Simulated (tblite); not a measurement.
# Run report: C5H10ClOSi, geometry relaxation (part 1 of 2)

- system: C5H10ClOSi, multiplicity 2
- method: GFN2-xTB geometry optimisation, gas phase (tblite 0.8.0)

It belongs to a series of runs on one base structure; here: H removed from sp2 C.

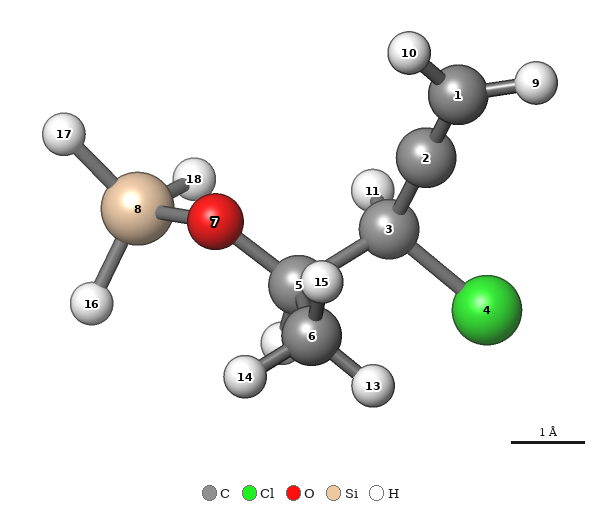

The starting structure (ball-and-stick view, seen at a tilt; atoms are numbered from 1 in the order of the input). Bond lengths as drawn: C–C 1.29 to 1.54 Å, C–Cl 1.78 Å, C–H 1.08 to 1.10 Å, C–O 1.44 Å, H–Si 1.47 to 1.48 Å and O–Si 1.67 Å.

The input
```
{"job": {"kind": "relax", "xc": "GFN2-xTB", "basis": "xTB"}, "charge": 0, "multiplicity": 2}
C     -2.676300     1.019300     0.910200
C     -1.690500     0.196200     0.856100
C     -0.542000    -0.753500     0.824200
Cl    -1.229900    -2.398000     0.831400
C      0.383900    -0.542600    -0.390400
C     -0.344100    -0.558300    -1.750800
O      1.072800     0.724300    -0.317000
Si     2.590100     0.805200     0.382100
H     -3.654500     0.692600     1.258100
H     -2.567800     2.050100     0.595800
H      0.019900    -0.645500     1.745500
H      1.113400    -1.364900    -0.420600
H     -0.893800    -1.487600    -1.899200
H      0.391400    -0.448200    -2.564300
H     -1.035100     0.293800    -1.841600
H      3.520800    -0.013700    -0.415000
H      3.036000     2.213500     0.440800
H      2.496900     0.223800     1.743200
```

The first line tells a small driver script what to run in tblite; the rest is the geometry in Å.

Machine: 1 CPU thread, shared host.

Command:
```bash
OMP_NUM_THREADS=1 python <driver script> task.json out
```

The program's output
```
step      E/eV     max force
  0    -709.59794    2.897
  1    -709.77237    1.492
  2    -709.85354    1.498
  3    -709.89626    0.623
  4    -709.92910    0.389
  5    -709.94324    0.348
  6    -709.96120    0.317
  7    -709.97517    0.284
  8    -709.98719    0.286
  9    -709.99631    0.307
 10    -710.00605    0.270
 11    -710.01620    0.241
 12    -710.02553    0.242
 13    -710.03178    0.158
 14    -710.03567    0.148
 15    -710.03973    0.145
 16    -710.04471    0.167
 17    -710.04946    0.156
 18    -710.05357    0.153
 19    -710.05734    0.139
 20    -710.06111    0.131
 21    -710.06509    0.137
 22    -710.06944    0.206
 23    -710.07432    0.245
 24    -710.07926    0.210
 25    -710.08310    0.120
 26    -710.08541    0.105
 27    -710.08688    0.078
 28    -710.08815    0.102
 29    -710.08945    0.091
 30    -710.09067    0.072
 31    -710.09161    0.064
 32    -710.09221    0.068
 33    -710.09264    0.062
 34    -710.09301    0.052
 35    -710.09350    0.049
 36    -710.09392    0.067
 37    -710.09450    0.058
 38    -710.09493    0.048
 39    -710.09528    0.044
 40    -710.09564    0.050
 41    -710.09609    0.055
 42    -710.09651    0.047
 43    -710.09685    0.037
 44    -710.09716    0.060
 45    -710.09749    0.065
 46    -710.09781    0.039
 47    -710.09803    0.040
 48    -710.09818    0.037
 49    -710.09832    0.047
 50    -710.09848    0.040
 51    -710.09862    0.029
 52    -710.09875    0.022
 53    -710.09888    0.039
 54    -710.09902    0.043
 55    -710.09914    0.026
 56    -710.09921    0.022
 57    -710.09929    0.025
 58    -710.09940    0.046
 59    -710.09957    0.055
 60    -710.09975    0.044
 61    -710.09988    0.025
 62    -710.10000    0.025
 63    -710.10015    0.041
 64    -710.10036    0.048
 65    -710.10062    0.042
 66    -710.10083    0.030
 67    -710.10100    0.035
 68    -710.10119    0.052
 69    -710.10146    0.053
 70    -710.10178    0.046
 71    -710.10204    0.035
 72    -710.10225    0.039
 73    -710.10246    0.047
 74    -710.10265    0.034
 75    -710.10280    0.029
 76    -710.10291    0.023
 77    -710.10301    0.029
 78    -710.10313    0.026
 79    -710.10322    0.029
 80    -710.10328    0.025
 81    -710.10333    0.020
 82    -710.10340    0.021
 83    -710.10348    0.016
 84    -710.10356    0.018
 85    -710.10362    0.019
 86    -710.10369    0.020
 87    -710.10377    0.022
 88    -710.10388    0.021
 89    -710.10401    0.025
 90    -710.10417    0.029
 91    -710.10433    0.028
 92    -710.10450    0.026
 93    -710.10466    0.023
 94    -710.10482    0.030
 95    -710.10494    0.033
 96    -710.10502    0.031
 97    -710.10511    0.033
 98    -710.10521    0.028
 99    -710.10536    0.035
100    -710.10553    0.028
101    -710.10560    0.020
102    -710.10567    0.020
103    -710.10576    0.025
104    -710.10591    0.033
105    -710.10607    0.038
106    -710.10618    0.026
107    -710.10624    0.049
108    -710.10631    0.021
109    -710.10639    0.034
110    -710.10647    0.035
111    -710.10651    0.019
112    -710.10656    0.013
113    -710.10659    0.018
114    -710.10663    0.019
115    -710.10666    0.013
116    -710.10669    0.009
```

Trajectory as extended XYZ (Å, eV, eV/Å), 27 of the 117 frames kept, from step=0 to step=116
```
18
Properties=species:S:1:pos:R:3:forces:R:3 step=0 energy=-709.59794
C    -2.6763    1.0193    0.9102    0.2480  -0.5090  -0.0090
C    -1.6905    0.1962    0.8561    1.7770  -0.9500  -0.0450
C    -0.5420   -0.7535    0.8242   -1.5900   2.4060  -0.2720
Cl   -1.2299   -2.3980    0.8314   -0.0360  -0.8700  -0.1510
C     0.3839   -0.5426   -0.3904    0.1730   0.5640  -1.0240
C    -0.3441   -0.5583   -1.7508   -0.0180   0.3650  -0.1130
O     1.0728    0.7243   -0.3170    0.5180  -0.9840   0.8330
Si    2.5901    0.8052    0.3821   -0.5780   0.0560  -0.1040
H    -3.6545    0.6926    1.2581   -0.0910   0.2510  -0.0660
H    -2.5678    2.0501    0.5958   -0.1930   0.1420   0.0580
H     0.0199   -0.6455    1.7455    0.1900   0.0280   0.1880
H     1.1134   -1.3649   -0.4206   -0.0040   0.0900   0.2190
H    -0.8938   -1.4876   -1.8992    0.0730   0.1060   0.1280
H     0.3914   -0.4482   -2.5643   -0.1990  -0.1250   0.4320
H    -1.0351    0.2938   -1.8416    0.2030  -0.3460   0.2360
H     3.5208   -0.0137   -0.4150   -0.1090   0.0780   0.0750
H     3.0360    2.2135    0.4408   -0.4350  -0.4250  -0.1590
H     2.4969    0.2238    1.7432    0.0730   0.1230  -0.2280
18
Properties=species:S:1:pos:R:3:forces:R:3 step=4 energy=-709.92910
C    -2.6613    0.9977    0.9052    0.3020  -0.2430  -0.0310
C    -1.6445    0.2090    0.8547    0.0240   0.3160  -0.0560
C    -0.5523   -0.6436    0.8067   -0.1630   0.0670  -0.1260
Cl   -1.2303   -2.4661    0.8162    0.0750  -0.1900  -0.1060
C     0.3827   -0.5281   -0.4198   -0.0080  -0.0220   0.0800
C    -0.3452   -0.5467   -1.7565    0.0230   0.0820   0.0460
O     1.0937    0.6786   -0.2768    0.0470   0.1460  -0.0390
Si    2.5781    0.7948    0.3860    0.0460  -0.1510   0.0360
H    -3.6442    0.7065    1.2458   -0.1290  -0.1200  -0.0500
H    -2.5788    2.0340    0.6098   -0.0080   0.2000   0.0500
H     0.0189   -0.6392    1.7330    0.1230   0.0880   0.0100
H     1.0986   -1.3582   -0.4012   -0.1160  -0.1440   0.1070
H    -0.8871   -1.4778   -1.8854   -0.0240  -0.0310   0.0860
H     0.3885   -0.4545   -2.5513    0.0390   0.0080  -0.0560
H    -1.0357    0.2868   -1.8262   -0.0690   0.0610   0.0470
H     3.5110   -0.0059   -0.4075    0.0590  -0.0460  -0.0240
H     2.9938    2.1868    0.4242   -0.3180   0.0150  -0.1440
H     2.5053    0.2322    1.7317    0.0980  -0.0370   0.1690
18
Properties=species:S:1:pos:R:3:forces:R:3 step=9 energy=-709.99631
C    -2.6549    1.0036    0.8972   -0.0710   0.1420  -0.0020
C    -1.6041    0.2692    0.8344   -0.0340  -0.1450   0.0180
C    -0.5512   -0.6079    0.7976    0.0480  -0.0060   0.0050
Cl   -1.2092   -2.5291    0.7798    0.0650   0.3000  -0.0090
C     0.3852   -0.5212   -0.4174   -0.0550  -0.0690   0.0150
C    -0.3442   -0.5328   -1.7516   -0.0140  -0.0360   0.0280
O     1.1108    0.6781   -0.2768    0.0860  -0.2380   0.0290
Si    2.5887    0.7581    0.4027    0.0320   0.0270   0.0050
H    -3.6432    0.6739    1.2105    0.1440  -0.0740  -0.1530
H    -2.5897    2.0580    0.6444   -0.0810   0.0020   0.1200
H     0.0376   -0.6149    1.7150   -0.0580  -0.0400   0.0190
H     1.0581   -1.3886   -0.3659    0.0140   0.0870  -0.0550
H    -0.8858   -1.4694   -1.8557   -0.0140   0.0300  -0.0090
H     0.3867   -0.4507   -2.5545   -0.0780   0.0360   0.0280
H    -1.0455    0.2970   -1.8092    0.0670  -0.0090  -0.0090
H     3.5296   -0.0220   -0.4108   -0.0040  -0.0090   0.1030
H     2.8812    2.1812    0.3749   -0.1290  -0.0170  -0.0430
H     2.5411    0.2239    1.7736    0.0820   0.0180  -0.0900
18
Properties=species:S:1:pos:R:3:forces:R:3 step=13 energy=-710.03178
C    -2.6491    1.0232    0.8918    0.0630  -0.1290  -0.0150
C    -1.6025    0.2803    0.8266    0.0470   0.1290   0.0400
C    -0.5524   -0.6100    0.8009    0.0400   0.0450  -0.0350
Cl   -1.1831   -2.4794    0.7603   -0.0940  -0.0040   0.0510
C     0.3831   -0.5312   -0.4133    0.0670  -0.0480  -0.0120
C    -0.3488   -0.5319   -1.7426   -0.0350   0.0130  -0.0290
O     1.1374    0.6376   -0.2791   -0.0190   0.0700   0.0230
Si    2.6019    0.7453    0.4106    0.0280   0.0280  -0.0330
H    -3.6236    0.6298    1.1541   -0.1160   0.0260  -0.0720
H    -2.6134    2.0884    0.6925   -0.0240  -0.0310   0.0790
H     0.0378   -0.6108    1.7171   -0.0550   0.0000   0.0560
H     1.0449   -1.4007   -0.3632    0.0660  -0.1280  -0.0650
H    -0.8942   -1.4630   -1.8449   -0.0740  -0.0350  -0.0610
H     0.3691   -0.4395   -2.5519    0.0560  -0.0410  -0.0180
H    -1.0371    0.3043   -1.8020   -0.0690   0.0600   0.0560
H     3.5487   -0.0389   -0.3896    0.0550   0.0190   0.0890
H     2.7887    2.1828    0.3369    0.0100  -0.0100   0.0050
H     2.5841    0.2202    1.7843    0.0550   0.0370  -0.0580
18
Properties=species:S:1:pos:R:3:forces:R:3 step=18 energy=-710.05357
C    -2.6507    1.0133    0.8863   -0.0030   0.0170   0.0130
C    -1.5725    0.3165    0.8279   -0.0200  -0.0170  -0.0550
C    -0.5402   -0.6019    0.8005   -0.0330  -0.0040   0.0200
Cl   -1.2074   -2.4496    0.7684   -0.1320  -0.0520   0.0480
C     0.3968   -0.5507   -0.4182   -0.1100  -0.0050   0.0540
C    -0.3587   -0.5312   -1.7426    0.0380  -0.0150   0.0510
O     1.1505    0.6194   -0.2810    0.0510  -0.0990  -0.0770
Si    2.6141    0.7487    0.4038    0.0100  -0.0150  -0.0020
H    -3.6393    0.6064    1.0854    0.0710  -0.0610  -0.0730
H    -2.6370    2.0905    0.7556    0.0000  -0.0290   0.0450
H     0.0234   -0.6095    1.7350    0.0600  -0.0190  -0.0550
H     1.0512   -1.4367   -0.3860   -0.0830   0.1290   0.0040
H    -0.9201   -1.4558   -1.8591    0.0120   0.0700   0.0120
H     0.3640   -0.4452   -2.5513   -0.0630   0.0160  -0.0090
H    -1.0420    0.3165   -1.7777    0.0800  -0.0560   0.0120
H     3.5885   -0.0446   -0.3496    0.0460   0.0500  -0.0180
H     2.7388    2.1888    0.3140    0.0850   0.0490   0.0000
H     2.6317    0.2315    1.7770   -0.0090   0.0420   0.0300
18
Properties=species:S:1:pos:R:3:forces:R:3 step=22 energy=-710.06944
C    -2.6510    1.0065    0.8849    0.0150   0.0170  -0.0220
C    -1.5561    0.3375    0.8192   -0.0360  -0.0500   0.0720
C    -0.5418   -0.5995    0.8057    0.0190   0.0230  -0.0520
Cl   -1.2682   -2.4391    0.7922   -0.0520   0.0240   0.0220
C     0.3889   -0.5643   -0.4143    0.0880   0.0160  -0.0610
C    -0.3613   -0.5335   -1.7350   -0.0760   0.0350  -0.0650
O     1.1725    0.5891   -0.3008    0.0230   0.0620   0.0570
Si    2.6263    0.7541    0.3965    0.0470   0.0160   0.0190
H    -3.6375    0.5705    1.0140    0.0520  -0.0780  -0.0440
H    -2.6540    2.0869    0.8149   -0.0120   0.0370   0.0200
H     0.0278   -0.6157    1.7364    0.0040  -0.0370  -0.0450
H     1.0392   -1.4430   -0.4007   -0.0020  -0.1670   0.1200
H    -0.9411   -1.4391   -1.8684   -0.0350  -0.0950   0.0600
H     0.3478   -0.4462   -2.5529    0.0450   0.0150  -0.0020
H    -1.0298    0.3187   -1.7564   -0.0710   0.1330  -0.0280
H     3.6334   -0.0328   -0.3252   -0.0060   0.0810  -0.0360
H     2.7340    2.2019    0.2998    0.0550  -0.0890  -0.0150
H     2.6621    0.2542    1.7782   -0.0590   0.0590   0.0010
18
Properties=species:S:1:pos:R:3:forces:R:3 step=27 energy=-710.08688
C    -2.6492    1.0030    0.8775    0.0460  -0.0610  -0.0100
C    -1.5433    0.3499    0.8271    0.0340   0.0630   0.0220
C    -0.5367   -0.5867    0.7985    0.0060   0.0030   0.0190
Cl   -1.3473   -2.4236    0.8210    0.0410   0.0490  -0.0410
C     0.3935   -0.5779   -0.4221   -0.0460  -0.0220   0.0590
C    -0.3756   -0.5265   -1.7362    0.0460   0.0080   0.0380
O     1.2009    0.5616   -0.3102   -0.0040  -0.0400   0.0140
Si    2.6477    0.7577    0.3941   -0.0060  -0.0190  -0.0040
H    -3.6169    0.5134    0.9219   -0.0220   0.0270  -0.0220
H    -2.6775    2.0854    0.8855   -0.0270  -0.0390   0.0020
H     0.0356   -0.6343    1.7240   -0.0020  -0.0330   0.0190
H     1.0152   -1.4828   -0.3852   -0.0440   0.0190  -0.0260
H    -0.9667   -1.4309   -1.8586    0.0100   0.0610   0.0260
H     0.3336   -0.4435   -2.5555   -0.0200  -0.0120  -0.0320
H    -1.0283    0.3440   -1.7431    0.0120  -0.0420  -0.0250
H     3.6840    0.0017   -0.3141   -0.0060   0.0160  -0.0340
H     2.7461    2.2007    0.2776    0.0320   0.0120  -0.0240
H     2.6763    0.2950    1.7862   -0.0500   0.0100   0.0180
18
Properties=species:S:1:pos:R:3:forces:R:3 step=31 energy=-710.09161
C    -2.6469    0.9950    0.8731   -0.0120   0.0180   0.0140
C    -1.5275    0.3658    0.8376    0.0180   0.0280   0.0060
C    -0.5343   -0.5881    0.8039   -0.0250  -0.0350   0.0360
Cl   -1.3607   -2.4002    0.8186   -0.0010  -0.0190  -0.0390
C     0.3920   -0.5847   -0.4171    0.0160   0.0370  -0.0160
C    -0.3734   -0.5223   -1.7316   -0.0420  -0.0110  -0.0220
O     1.2090    0.5461   -0.3082    0.0290   0.0180   0.0060
Si    2.6535    0.7570    0.3932    0.0240   0.0150   0.0150
H    -3.6134    0.5003    0.8848    0.0080  -0.0230  -0.0180
H    -2.6930    2.0753    0.9093   -0.0180   0.0100  -0.0120
H     0.0373   -0.6492    1.7286    0.0260  -0.0020   0.0260
H     0.9996   -1.4983   -0.3861    0.0080   0.0140  -0.0120
H    -0.9748   -1.4171   -1.8491   -0.0300  -0.0560  -0.0030
H     0.3251   -0.4462   -2.5608    0.0280  -0.0210   0.0280
H    -1.0258    0.3462   -1.7452    0.0100   0.0500   0.0240
H     3.6993    0.0153   -0.3187   -0.0290   0.0000   0.0090
H     2.7568    2.2011    0.2634    0.0060  -0.0270  -0.0160
H     2.6686    0.3104    1.7925   -0.0160   0.0050  -0.0250
18
Properties=species:S:1:pos:R:3:forces:R:3 step=36 energy=-710.09392
C    -2.6454    0.9949    0.8737    0.0580  -0.0330  -0.0100
C    -1.5166    0.3790    0.8469   -0.0220   0.0090   0.0170
C    -0.5355   -0.5943    0.8110    0.0260   0.0490  -0.0180
Cl   -1.3652   -2.3890    0.8053   -0.0080  -0.0040  -0.0190
C     0.3915   -0.5838   -0.4158   -0.0220  -0.0190   0.0450
C    -0.3801   -0.5220   -1.7289    0.0210   0.0070   0.0340
O     1.2152    0.5417   -0.3087   -0.0270   0.0060  -0.0050
Si    2.6583    0.7580    0.3943   -0.0200  -0.0120  -0.0230
H    -3.6055    0.4863    0.8597    0.0150  -0.0160  -0.0030
H    -2.7077    2.0739    0.9191   -0.0100   0.0010  -0.0070
H     0.0418   -0.6564    1.7347   -0.0130  -0.0120  -0.0240
H     0.9943   -1.5012   -0.3897    0.0170   0.0210  -0.0010
H    -0.9844   -1.4174   -1.8443   -0.0130   0.0330   0.0110
H     0.3240   -0.4536   -2.5540    0.0020  -0.0140  -0.0030
H    -1.0206    0.3564   -1.7410   -0.0030  -0.0100  -0.0010
H     3.7036    0.0172   -0.3181   -0.0140  -0.0140   0.0180
H     2.7592    2.1993    0.2502    0.0120   0.0060  -0.0050
H     2.6643    0.3173    1.7940    0.0010   0.0010  -0.0060
18
Properties=species:S:1:pos:R:3:forces:R:3 step=40 energy=-710.09564
C    -2.6396    0.9923    0.8723   -0.0440   0.0190  -0.0150
C    -1.5058    0.3879    0.8605    0.0190  -0.0090  -0.0230
C    -0.5315   -0.5898    0.8156   -0.0090  -0.0270   0.0210
Cl   -1.3749   -2.3841    0.7877   -0.0140   0.0080   0.0040
C     0.3892   -0.5831   -0.4105    0.0280   0.0260  -0.0280
C    -0.3831   -0.5205   -1.7211    0.0030   0.0000  -0.0230
O     1.2122    0.5438   -0.3104    0.0050   0.0280  -0.0010
Si    2.6561    0.7585    0.3903    0.0050   0.0160   0.0050
H    -3.5921    0.4700    0.8385    0.0080  -0.0190   0.0050
H    -2.7225    2.0699    0.9226    0.0180  -0.0130   0.0040
H     0.0447   -0.6679    1.7364    0.0110  -0.0190   0.0280
H     0.9949   -1.4981   -0.3910    0.0100   0.0020   0.0320
H    -0.9966   -1.4092   -1.8361   -0.0190   0.0170   0.0250
H     0.3237   -0.4657   -2.5447   -0.0070   0.0080  -0.0200
H    -1.0152    0.3638   -1.7376    0.0040  -0.0030  -0.0060
H     3.7028    0.0149   -0.3157   -0.0160  -0.0310   0.0130
H     2.7730    2.1986    0.2384   -0.0090  -0.0070  -0.0040
H     2.6560    0.3250    1.7930    0.0060   0.0040  -0.0170
18
Properties=species:S:1:pos:R:3:forces:R:3 step=45 energy=-710.09749
C    -2.6365    0.9881    0.8664    0.0470  -0.0440   0.0090
C    -1.4955    0.3940    0.8669   -0.0190   0.0150   0.0070
C    -0.5281   -0.5935    0.8220    0.0100   0.0220  -0.0270
Cl   -1.3857   -2.3737    0.7713   -0.0040   0.0020   0.0120
C     0.3927   -0.5759   -0.4082   -0.0120  -0.0100   0.0270
C    -0.3839   -0.5183   -1.7173   -0.0010   0.0110   0.0190
O     1.2077    0.5571   -0.3127    0.0040  -0.0110   0.0180
Si    2.6544    0.7625    0.3860    0.0100  -0.0070  -0.0010
H    -3.5789    0.4486    0.8237   -0.0150   0.0090  -0.0040
H    -2.7303    2.0639    0.9232    0.0010  -0.0160  -0.0040
H     0.0473   -0.6843    1.7444   -0.0220   0.0040  -0.0330
H     1.0030   -1.4884   -0.3824    0.0120   0.0190  -0.0140
H    -1.0136   -1.3967   -1.8194    0.0140  -0.0160   0.0050
H     0.3199   -0.4756   -2.5443   -0.0190  -0.0130  -0.0160
H    -1.0073    0.3715   -1.7374    0.0090   0.0310  -0.0030
H     3.6932   -0.0040   -0.3077   -0.0150  -0.0150  -0.0050
H     2.7817    2.1995    0.2257    0.0000   0.0090  -0.0080
H     2.6513    0.3315    1.7880    0.0000   0.0100   0.0180
18
Properties=species:S:1:pos:R:3:forces:R:3 step=49 energy=-710.09832
C    -2.6337    0.9812    0.8653   -0.0400   0.0240   0.0030
C    -1.4891    0.3969    0.8705   -0.0020  -0.0140  -0.0080
C    -0.5257   -0.5929    0.8213   -0.0110  -0.0130   0.0070
Cl   -1.3942   -2.3690    0.7673    0.0020  -0.0010   0.0040
C     0.3940   -0.5726   -0.4065    0.0150   0.0060  -0.0180
C    -0.3853   -0.5152   -1.7143    0.0050   0.0010  -0.0060
O     1.2071    0.5618   -0.3097   -0.0010   0.0090   0.0060
Si    2.6559    0.7643    0.3852   -0.0010  -0.0010   0.0120
H    -3.5751    0.4400    0.8148    0.0060  -0.0030  -0.0010
H    -2.7335    2.0561    0.9238   -0.0030   0.0020   0.0040
H     0.0456   -0.6921    1.7436    0.0160   0.0070   0.0040
H     1.0086   -1.4812   -0.3806    0.0060  -0.0120  -0.0260
H    -1.0188   -1.3924   -1.8095    0.0010   0.0160   0.0080
H     0.3130   -0.4830   -2.5467   -0.0030  -0.0070   0.0030
H    -1.0007    0.3808   -1.7377    0.0070  -0.0070   0.0060
H     3.6864   -0.0157   -0.3058   -0.0080  -0.0070  -0.0040
H     2.7885    2.2010    0.2180    0.0030  -0.0150  -0.0070
H     2.6482    0.3385    1.7894    0.0080   0.0170   0.0110
18
Properties=species:S:1:pos:R:3:forces:R:3 step=54 energy=-710.09902
C    -2.6356    0.9778    0.8650    0.0360  -0.0220  -0.0090
C    -1.4877    0.3977    0.8709   -0.0100   0.0040  -0.0020
C    -0.5254   -0.5965    0.8208    0.0100   0.0110  -0.0070
Cl   -1.3998   -2.3634    0.7650    0.0150  -0.0080   0.0010
C     0.3977   -0.5698   -0.4074   -0.0160  -0.0100   0.0160
C    -0.3846   -0.5115   -1.7125   -0.0030   0.0010   0.0000
O     1.2066    0.5664   -0.3043   -0.0040  -0.0110   0.0040
Si    2.6574    0.7638    0.3882   -0.0040  -0.0040  -0.0050
H    -3.5721    0.4298    0.8040   -0.0130   0.0040   0.0050
H    -2.7403    2.0518    0.9283   -0.0080  -0.0010   0.0060
H     0.0486   -0.6952    1.7424   -0.0060   0.0060  -0.0100
H     1.0148   -1.4779   -0.3894   -0.0070   0.0060   0.0060
H    -1.0254   -1.3836   -1.7971   -0.0200  -0.0020  -0.0040
H     0.3072   -0.4919   -2.5498    0.0160   0.0060  -0.0050
H    -0.9926    0.3888   -1.7354   -0.0050   0.0120  -0.0080
H     3.6776   -0.0296   -0.3036   -0.0050  -0.0010   0.0110
H     2.7936    2.1977    0.2066    0.0150   0.0000  -0.0040
H     2.6512    0.3521    1.7967    0.0080   0.0110   0.0050
```

The GFN2-xTB geometry optimisation behind this (18 atoms in its input) took 0.81 s on one thread of Arm Neoverse V2, with a peak memory of 0.18 GiB. The machine was shared with other jobs, which can slow a run.
